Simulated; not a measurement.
# Cd/SiC/Cd: the effect of an inserted layer, part 6 of 6

What does a monolayer at the interface do to tunnelling in Cd/SiC/Cd? Both electrodes are Cd hcp(0001); the barrier is SiC wurtzite(0001) (whole bilayers). In the first transport cell, after relaxation, the nearest pair of electrode and barrier is Cd–C at 2.26 Å, along the normal, at the lower face and Cd–Si at 3.14 Å, at a slant, at the upper one. Added layers are forced onto the same net, whatever their own spacing. All share a net of side 3.03 Å, which strains the lower electrode by +0.0 % and the barrier by -1.9 %, against typed lattice constants near PBE's. The first steps treat the bulk electrodes alone.

PBE DFT, plane waves, PAW files (the session's first sound run).

So far, transmission at the Fermi level (a spin, zone mean): step 4 (the open system: T(E), inserted clean, atomic planes in the barrier 8) 0.00853; step 5 (conductance, inserted clean, atomic planes in the barrier 8) 0.00838; step 7 (transmission over a wide range of energy, inserted 2 monolayer of Hf at the …) 0.0109; step 8 (conductance, inserted 2 monolayer of Hf at the left face, gap between the …) 0.00470.

**9. Relaxing the interfaces, 17 atoms, inserted 1 monolayer of Ag at the left face**

This step: PBE DFT, plane waves, PAW files.

System of this step: Cd/1 monolayer of Ag/SiC/Cd. The cell holds 17 atoms: 8 Cd, 1 Ag, 4 C and 4 Si. Cell: a = 3.030 Å, b = 3.030 Å, c = 47.987 Å, α = 90.0°, β = 90.0°, γ = 120.0°. Vacuum lies along c.

The new interface needs a relaxation of its own, since bond lengths at the faces set the dipole and the overlap. A short slab in vacuum serves: only the barrier and the layers next to it are taken over, and later cells can add or drop layers in the barrier's middle. The dipole correction removes the field that unlike faces would set up across the vacuum.

input.yaml reads:

```yaml
crystal:
  lattice:
    - [3.03, 0.0, 0.0]
    - [-1.515, 2.6240569735, 0.0]
    - [0.0, 0.0, 47.9868163674]
  atoms:
    - { symbol: Cd, position: [0.0, 0.0, 0.1667124557] }
    - { symbol: Cd, position: [0.33333333, 0.66666667, 0.2261037681] }
    - { symbol: Cd, position: [0.0, 0.0, 0.2854950805] }
    - { symbol: Cd, position: [0.33333333, 0.66666667, 0.3448863928] }
    - { symbol: Ag, position: [0.66666667, 0.33333333, 0.3941270164] }
    - { symbol: C, position: [0.66666667, 0.33333333, 0.4412232851] }
    - { symbol: Si, position: [0.0, 0.0, 0.4543953665] }
    - { symbol: C, position: [0.0, 0.0, 0.4947683315] }
    - { symbol: Si, position: [0.66666667, 0.33333333, 0.507940413] }
    - { symbol: C, position: [0.66666667, 0.33333333, 0.548313378] }
    - { symbol: Si, position: [0.0, 0.0, 0.5614854594] }
    - { symbol: C, position: [0.0, 0.0, 0.6018584244] }
    - { symbol: Si, position: [0.66666667, 0.33333333, 0.6150305058] }
    - { symbol: Cd, position: [0.0, 0.0, 0.6551136072] }
    - { symbol: Cd, position: [0.66666667, 0.33333333, 0.7145049195] }
    - { symbol: Cd, position: [0.0, 0.0, 0.7738962319] }
    - { symbol: Cd, position: [0.66666667, 0.33333333, 0.8332875443] }
kpoints:
  mp_grid: { grid: [8, 8, 1] }
scf:
  occupations: { method: fermi_dirac, width: 0.1 }
  max_iter: 150
hamiltonian:
  xc: pbe
efield:
  axis: 3
  dipole_correction: true
relax:
  f_tol: 0.04
  max_steps: 60
output:
  forces: true
```

Run with:

```sh
$ dft run input.yaml --threads 4 --pin off --max-ram 10240MiB --backend cpu --events-out ev --progress --plain --runs-dir out
```

Numbers of over 12 decimals in the logs are rounded to 6 here.

The program printed:

```text
[...]
Crystal: 17 atoms, lattice volume = 381.538 Å³
Basis set: ecut = 420 eV, 7349 PW (Γ), exchange–correlation on 48×48×648 points (8 copies of the dense FFT grid, shifted against one another)
Bands: 127, of which v1, the nominal top of the filled ones, is band 106 counted from 1 (105 counted from 0)
Symmetry: 6 space group operations
[...]
- { symbol: C, position: [-5.539818691931742e-17, 1.3061447397188935e-17, 0.597312] }
    - { symbol: Si, position: [0.666667, 0.333333, 0.610275] }
    - { symbol: Cd, position: [-3.919429817365457e-17, 1.306144739718894e-17, 0.664391] }
    - { symbol: Cd, position: [0.666667, 0.333333, 0.720893] }
[...]
- { symbol: Cd, position: [0.666667, 0.333333, 0.837984] }
[key lines of the parts left out:]
SCF converged after 7 iterations
Free energy (F): -77172.121491 eV
Fermi energy:    8.558317 eV
Dipole field:    D = 0.001764 V/Å  (p = 0.003720 e·Å, saw-weighted, corrected)
Work function:   Φ+ = 3.6835 eV   Φ− = 3.7685 eV
```

The job ended after 1.8 min (4 threads of Intel Xeon at 2.50GHz (Skylake/Cascade Lake), shared host; peak memory 1.4 GiB).

The steps of the relaxation:

```csv
step,energy less that of the first step (eV),largest force component (eV/Å)
1,0.0000,3.2483
2,-0.6216,1.3020
3,-0.8564,0.1937
4,-0.9010,0.1430
5,-0.9064,0.0555
6,-0.9080,0.0352
7,-0.9083,0.0102
```

Forces are held to the 6 operations that the run works with; a distortion that breaks them can't arise in this run.

The atoms that moved most (Å):

```csv
atom,dx,dy,dz,length
Cd14,0.000,0.000,0.445,0.445
Cd15,0.000,0.000,0.307,0.307
Cd2,0.000,0.000,0.249,0.249
Cd1,0.000,0.000,0.240,0.240
Si11,0.000,0.000,-0.237,0.237
Si13,0.000,0.000,-0.228,0.228
Cd17,0.000,0.000,0.225,0.225
C12,0.000,0.000,-0.218,0.218
```

The largest force component on a free atom ends at 0.010 eV/Å. At one or more of this run's solves the program warned of density in the dipole ramp over its bound, where dipole, forces and levels can be off.

**10. Transmission over a wide range of energy, inserted 1 monolayer of Ag at the left face, gap between the electrodes 15.41 Å**

This step: PBE DFT, plane waves, PAW files; ballistic transmission by layer matching between semi-infinite leads.

System of this step: Cd/1 monolayer of Ag/SiC/Cd. The cell holds 31 atoms: 22 Cd, 1 Ag, 4 C and 4 Si. Its edges and angles: a = 3.030 Å, b = 3.030 Å, c = 87.764 Å, α = 90.0°, β = 90.0°, γ = 120.0°. Regions: left electrode, 11 atoms (11 Cd); barrier, 9 atoms (1 Ag, 4 C and 4 Si); right electrode, 11 atoms (11 Cd). Vacuum lies along c.

A wide window again for the changed junction, to set beside the clean one.

input.yaml reads:

```yaml
crystal:
  lattice:
    - [3.03, 0.0, 0.0]
    - [-1.515, 2.6240569735, 0.0]
    - [0.0, 0.0, 87.7643810465]
  atoms:
    - { symbol: Cd, position: [0.33333333, 0.66666667, 0.0797590083] }
    - { symbol: Cd, position: [0.0, 0.0, 0.1132718106] }
    - { symbol: Cd, position: [0.33333333, 0.66666667, 0.1467846129] }
    - { symbol: Cd, position: [0.0, 0.0, 0.1802974152] }
    - { symbol: Cd, position: [0.33333333, 0.66666667, 0.2138102175] }
    - { symbol: Cd, position: [0.0, 0.0, 0.2473230198] }
    - { symbol: Cd, position: [0.33333333, 0.66666667, 0.2808358221] }
    - { symbol: Cd, position: [0.0, 0.0, 0.3143486244] }
    - { symbol: Cd, position: [0.33333333, 0.66666667, 0.3478614266] }
    - { symbol: Cd, position: [0.0, 0.0, 0.3813742289] }
    - { symbol: Cd, position: [0.33333333, 0.66666667, 0.4121429586] }
    - { symbol: Ag, position: [0.66666667, 0.33333333, 0.4393238264] }
    - { symbol: C, position: [0.66666667, 0.33333333, 0.4645321522] }
    - { symbol: Si, position: [0.0, 0.0, 0.4706172827] }
    - { symbol: C, position: [0.0, 0.0, 0.4929888924] }
    - { symbol: Si, position: [0.66666667, 0.33333333, 0.4997353675] }
    - { symbol: C, position: [0.66666667, 0.33333333, 0.5219499966] }
    - { symbol: Si, position: [0.0, 0.0, 0.5287654044] }
    - { symbol: C, position: [0.0, 0.0, 0.5510554512] }
    - { symbol: Si, position: [0.66666667, 0.33333333, 0.5581431575] }
    - { symbol: Cd, position: [0.0, 0.0, 0.5877320268] }
    - { symbol: Cd, position: [0.66666667, 0.33333333, 0.6186257711] }
    - { symbol: Cd, position: [0.0, 0.0, 0.6521385734] }
    - { symbol: Cd, position: [0.66666667, 0.33333333, 0.6856513756] }
    - { symbol: Cd, position: [0.0, 0.0, 0.7191641779] }
    - { symbol: Cd, position: [0.66666667, 0.33333333, 0.7526769802] }
    - { symbol: Cd, position: [0.0, 0.0, 0.7861897825] }
    - { symbol: Cd, position: [0.66666667, 0.33333333, 0.8197025848] }
    - { symbol: Cd, position: [0.0, 0.0, 0.8532153871] }
    - { symbol: Cd, position: [0.66666667, 0.33333333, 0.8867281894] }
    - { symbol: Cd, position: [0.0, 0.0, 0.9202409917] }
kpoints:
  mp_grid: { grid: [12, 12, 1] }
scf:
  occupations: { method: fermi_dirac, width: 0.1 }
  max_iter: 150
hamiltonian:
  xc: pbe
output:
  transmission:
    kmesh: [12, 12]
    e_range: [-2.5, 2.5]
    de: 0.1
    leads: [[4, 6], [25, 27]]
  dos: { projected: true, e_range: [-6, 5], de: 0.05 }
  write_potential: true
  write_density: true
  volumetric_format: npy
```

The program printed:

```text
[...]
Crystal: 31 atoms, lattice volume = 697.805 Å³
Basis set: ecut = 420 eV, 13433 PW (Γ)
Bands: 295, of which v1, the nominal top of the filled ones, is band 246 counted from 1 (245 counted from 0)
Symmetry: 6 space group operations
[...]
k-points: 19 of 144 (time reversal used)
[...]
--- Transmission ---
  basis      : 73 plane waves across, 76 finite elements along
  points     : 19, standing for a mesh of 12 x 12
[...]
channels       : 6.319444e-1 a spin
[...]
slowest decay  : 0.0739 /Å at (0.4167, 0.0000)
[...]
channels       : 6.319444e-1 a spin
[...]
slowest decay  : 0.0763 /Å at (0.4167, 0.0000)
  junction   : crystal 0 to crystal 1, 20.24 to 64.59 Å
    transmission   : 1.468280e-2 a spin
[...]
[key lines of the parts left out:]
SCF converged after 11 iterations
Free energy (F): -192734.640758 eV
Fermi energy:    10.988906 eV
```

It took 6.5 min on 4 threads; peak memory 6.4 GiB; 25 min of CPU time.

At the Fermi level the transmission is 0.015, as a zone mean for one spin on this coarse mesh. In the worse lead the potential repeats within 59 meV, which the program flags as too much for a lead, so G carries that doubt.

**11. Conductance, inserted 1 monolayer of Ag at the left face, gap between the electrodes 15.41 Å**

The conductance of the changed junction, on the mesh and energies of the first conductance run.

input.yaml, as its differences from that of step 10:

```diff
@@ -46,9 +46,5 @@
   transmission:
-    kmesh: [12, 12]
-    e_range: [-2.5, 2.5]
-    de: 0.1
+    kmesh: [30, 30]
+    e_range: [-0.26, 0.27]
+    de: 0.0375
     leads: [[4, 6], [25, 27]]
-  dos: { projected: true, e_range: [-6, 5], de: 0.05 }
-  write_potential: true
-  write_density: true
-  volumetric_format: npy
```

The program printed:

```text
[...]
Crystal: 31 atoms, lattice volume = 697.805 Å³
Basis set: ecut = 420 eV, 13433 PW (Γ)
Bands: 295, of which v1, the nominal top of the filled ones, is band 246 counted from 1 (245 counted from 0)
Symmetry: 6 space group operations
[...]
k-points: 19 of 144 (time reversal used)
[...]
channels       : 6.077778e-1 a spin
[...]
slowest decay  : 0.0175 /Å at (0.3000, 0.1667)
[...]
filled         : 88.0 meV over the level at which it is neutral
    channels       : 6.077778e-1 a spin
[...]
slowest decay  : 0.0160 /Å at (0.4667, 0.0000)
  junction   : crystal 0 to crystal 1, 20.24 to 64.59 Å
    transmission   : 1.265650e-2 a spin
[...]
resistance     : 7.6456e-2 Ω µm² beyond half of each lead's own
[key lines of the parts left out:]
SCF converged after 11 iterations
Free energy (F): -192734.640758 eV
Fermi energy:    10.988906 eV
```

Run time: 7.8 min. Hardware: 4 threads; peak memory 5.4 GiB; 27 min of CPU time.

G = 1.3e13 S/m² (1/G = 0.0781 Ω µm²), 1.6 times the clean junction, a change inside the error estimates. The largest error estimate is 65 %, from the leads' distance from neutrality. In the worse lead the potential repeats within 59 meV, which the program flags as too much for a lead, so G carries that doubt.

**12. The runs side by side**

This step: Conductance with and without an inserted layer.

No new run: the results side by side.

Ladder, by row:

```csv
level,run,G (S/m²),resistance beyond half of each lead's own (Ω µm²),core seconds
clean,converged,8.24e12,0.1198,1430
2 monolayer of Hf at the left face,converged,7.32e12,0.135,1897
1 monolayer of Ag at the left face,converged,1.28e13,0.07646,1626
```

**13. A check of the settings**

This step: PBE DFT, plane waves, PAW files; ballistic transmission by layer matching between semi-infinite leads; changed: hamiltonian.xc = "pbe96".

System of this step: Cd/SiC/Cd. The cell holds 30 atoms: 22 Cd, 4 C and 4 Si. Cell: a = 3.030 Å, b = 3.030 Å, c = 85.316 Å, α = 90.0°, β = 90.0°, γ = 120.0°. Regions: left electrode, 11 atoms (11 Cd); barrier, 8 atoms (4 C and 4 Si); right electrode, 11 atoms (11 Cd). Vacuum lies along c.

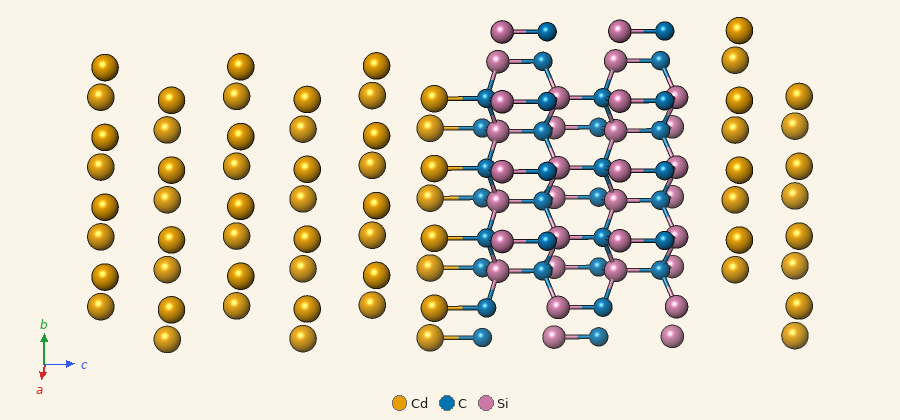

The cell of this step (cadmium orange, carbon blue, silicon pink). Drawn is a stretch of 30 Å of the 71 Å that the atoms span along c, seen along the normal of the bc plane, with neighbouring cells across it. Bonds to atoms that aren't drawn are left out.

This run repeats an earlier one, its twin (the spectrum run, 8 atomic planes between the electrodes, clean), with one setting changed (hamiltonian.xc; files written aside). The setting was drawn as a possible misstep, on purpose. Where the input is shown as a difference, that is against the step before, not the twin.

input.yaml reads:

```yaml
crystal:
  lattice:
    - [3.03, 0.0, 0.0]
    - [-1.515, 2.6240569735, 0.0]
    - [0.0, 0.0, 85.316337482]
  atoms:
    - { symbol: Cd, position: [0.33333333, 0.66666667, 0.0820475914] }
    - { symbol: Cd, position: [0.0, 0.0, 0.1165220009] }
    - { symbol: Cd, position: [0.33333333, 0.66666667, 0.1509964103] }
    - { symbol: Cd, position: [0.0, 0.0, 0.1854708197] }
    - { symbol: Cd, position: [0.33333333, 0.66666667, 0.2199452292] }
    - { symbol: Cd, position: [0.0, 0.0, 0.2544196386] }
    - { symbol: Cd, position: [0.33333333, 0.66666667, 0.288894048] }
    - { symbol: Cd, position: [0.0, 0.0, 0.3233684575] }
    - { symbol: Cd, position: [0.33333333, 0.66666667, 0.3578428669] }
    - { symbol: Cd, position: [0.0, 0.0, 0.3923172764] }
    - { symbol: Cd, position: [0.33333333, 0.66666667, 0.4224157138] }
    - { symbol: C, position: [0.33333333, 0.66666667, 0.4489338896] }
    - { symbol: Si, position: [0.66666667, 0.33333333, 0.4554188145] }
    - { symbol: C, position: [0.66666667, 0.33333333, 0.4782461763] }
    - { symbol: Si, position: [0.33333333, 0.66666667, 0.4853271222] }
    - { symbol: C, position: [0.33333333, 0.66666667, 0.5080186074] }
    - { symbol: Si, position: [0.66666667, 0.33333333, 0.5151764168] }
    - { symbol: C, position: [0.66666667, 0.33333333, 0.537964285] }
    - { symbol: Si, position: [0.33333333, 0.66666667, 0.5454020436] }
    - { symbol: Cd, position: [0.66666667, 0.33333333, 0.5759098965] }
    - { symbol: Cd, position: [0.33333333, 0.66666667, 0.6076827236] }
    - { symbol: Cd, position: [0.66666667, 0.33333333, 0.6421571331] }
    - { symbol: Cd, position: [0.33333333, 0.66666667, 0.6766315425] }
    - { symbol: Cd, position: [0.66666667, 0.33333333, 0.711105952] }
    - { symbol: Cd, position: [0.33333333, 0.66666667, 0.7455803614] }
    - { symbol: Cd, position: [0.66666667, 0.33333333, 0.7800547708] }
    - { symbol: Cd, position: [0.33333333, 0.66666667, 0.8145291803] }
    - { symbol: Cd, position: [0.66666667, 0.33333333, 0.8490035897] }
    - { symbol: Cd, position: [0.33333333, 0.66666667, 0.8834779991] }
    - { symbol: Cd, position: [0.66666667, 0.33333333, 0.9179524086] }
kpoints:
  mp_grid: { grid: [12, 12, 1] }
scf:
  occupations: { method: fermi_dirac, width: 0.1 }
  max_iter: 150
hamiltonian:
  xc: pbe96
output:
  transmission:
    kmesh: [12, 12]
    e_range: [-2.5, 2.5]
    de: 0.1
    leads: [[4, 6], [24, 26]]
  dos: { projected: true, e_range: [-6, 5], de: 0.05 }
  write_potential: true
  write_density: true
  volumetric_format: npy
```

The program printed:

```text
Error: YAML parse error: error: line 43 column 7: hamiltonian.xc: unknown variant `pbe96`, expected one of `lda`, `lda-pw`, `pw92`, `pbe`, `pbesol`, `rpbe`, `revpbe`, `blyp`, `pbe0`, `revpbe0`, `b3lyp`, `b3lyp5`, `hse06`, `wpbeh`, `hiss`, `lc_wpbe`, `cam_b3lyp`, `hf`, `r2scan`, `r2scanh`, `r2scan0`, `r2scan50`
  --> <input>:43:7
   |
41 |   max_iter: 150
42 | hamiltonian:
43 |   xc: pbe96
   |       ^ hamiltonian.xc: unknown variant `pbe96`, expected one of `lda`, `lda-pw`, `pw92`, `pbe`, `pbesol`, `rpbe`, `revpbe`, `blyp`, `pbe0`, `revpbe0`, `b3lyp`, `b3lyp5`, `hse06`, `wpbeh`, `hiss`, `lc_wpbe`, `cam_b3lyp`, `hf`, `r2scan`, `r2scanh`, `r2scan0`, `r2scan50`
44 | output:
45 |   transmission:
   |
```

Elapsed: 0.06 s, on 4 threads; peak memory 0.027 GiB.

The input was rejected at the start.

The program's message: “Error: YAML parse error: error: line 43 column 7: hamiltonian.xc: unknown variant `pbe96`, expected one of `lda`, `lda-pw`, `pw92`, `pbe`, `pbesol`, `rpbe`, `revpbe`, `blyp`, `pbe0`, `revpbe0`, `b3lyp …”

The change that led to it: hamiltonian.xc = "pbe96".

**14. Outcome**

- conductance, clean: 8.2e12 S/m²
- conductance, 2 monolayer of Hf at the left face: 7.3e12 S/m²
- conductance, 1 monolayer of Ag at the left face: 1.3e13 S/m²

**Reading.** With 2 monolayer of Hf at the left face the conductance is 0.89 times that of the clean junction, a change inside the error estimates. With 1 monolayer of Ag at the left face the conductance is 1.6 times that of the clean junction, a change inside the error estimates. The program's largest error estimate on these conductances is 205 %, from the leads' potential steps, in the run that gave 7.3e12 S/m², so that value may be off by a large factor, and what is derived from it shares the doubt. In 3 of these 3 runs a lead's potential steps by more than 25 meV, which the program flags as too much. No spin-orbit coupling, phonons, disorder or image charges enter; the interfaces are ordered, one cell wide and lattice-matched by strain. Semilocal gaps are too small, which can bring a band edge of the barrier nearer to the Fermi level than it is.

[Logs are printed without paths, hosts, clocks, repeated set-up lines and the standing remarks that a program may print on its own settings, such as how far it seeks lower states.]

[Hosts, paths, dates, database ids (printed as entryN), source tags and the programs' standing remarks are cut or masked in the printed files.]
